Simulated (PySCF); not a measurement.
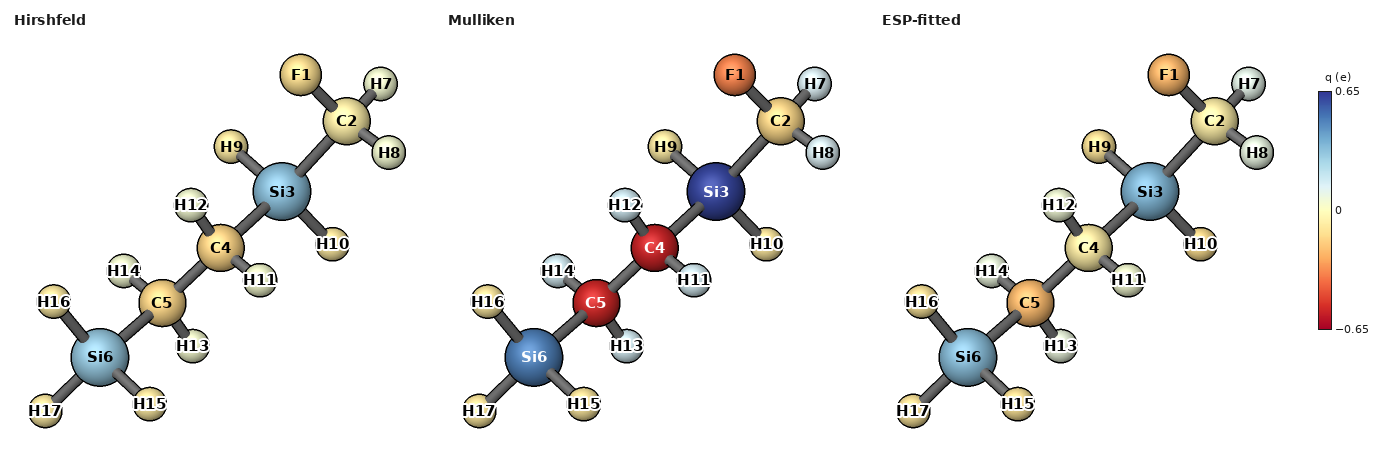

Atomic charges of one calculation by 3 schemes, on one colour scale. The geometry was computed by an optimisation with PBE0-D3(BJ)/def2-SVP. No frequency run is at hand to confirm it as a minimum. Computed with PBE0/pcSseg-1 (PySCF 2.14.0).

Which scheme gives the most polar picture (largest mean size of the charges)?

Answer. The Mulliken charges are the largest in size here, and the Hirshfeld charges the smallest.

On which atom do the schemes disagree most?

Answer. On C4 (from −0.55 to −0.07 e).

List the charges (e), one line for each set of equivalent atoms.

```
atom  Hirshfeld  Mulliken  ESP-fitted
  F1      −0.12     −0.34       −0.23
  C2      −0.07     −0.14       −0.07
 Si3       0.33      0.62        0.36
  C4      −0.15     −0.55       −0.07
  C5      −0.15     −0.54       −0.22
 Si6       0.31      0.49        0.34
  H7       0.04      0.13        0.10
  H8       0.04      0.13        0.08
  H9      −0.08     −0.08       −0.11
 H10      −0.08     −0.09       −0.13
 H11       0.04      0.15        0.04
 H12       0.04      0.16        0.05
 H13       0.04      0.15        0.07
 H14       0.04      0.16        0.07
 H15      −0.08     −0.09       −0.10
 H16      −0.08     −0.08       −0.10
 H17      −0.08     −0.09       −0.10
```

Cost: the PBE0/pcSseg-1 NMR shielding run behind this (17 atoms in its input) took 20 s of wall time on one thread (processor not recorded).
